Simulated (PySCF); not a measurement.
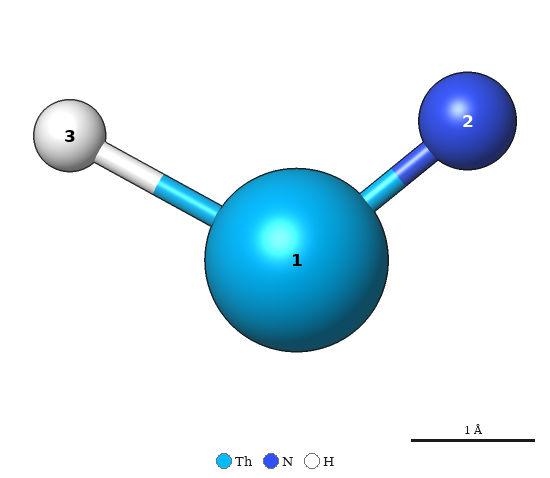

The view is orthographic, and the bar gives the scale. The species is neutral and a spin singlet. Computed geometry: PBE0/RSC97/def2-TZVP with core potentials optimisation.

Give an XYZ file in the frame of the picture: x to the right, y up, z towards the viewer, origin at the mean of the atomic positions.

```xyz
3
HNTh
Th   0.15  -0.72   0.06
N    1.55   0.42   0.13
H   -1.70   0.30  -0.19
```

The search tried a few shapes and spins; others may lie lower.

The run behind this (3 atoms in its input) took 32 s of wall time on 4 threads (processor not recorded).
